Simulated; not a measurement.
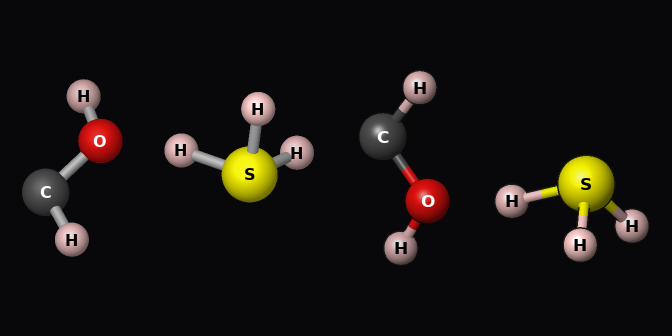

(Drawn from a calculation with the program.)

Both panels show the same species.

The species has charge +1 and is a spin singlet.

Give the formula.

Answer. CH5OS(+), 8 atoms: 1 carbon, 5 hydrogen, 1 oxygen and 1 sulfur. Judged by distances it falls into 2 fragments: CH2O, H3S.

Count the bonded pairs by element.

Answer. 3 S–H, 1 C–O, 1 O–H, 1 C–H. Sticks follow a distance rule.

Timing: the PBE0-D4/def2-TZVP run behind this (8 atoms in its input) took 83 s of wall time on 2 threads of Intel Xeon Platinum 8259CL. The host was shared, so the time is rough. The program was a development build.
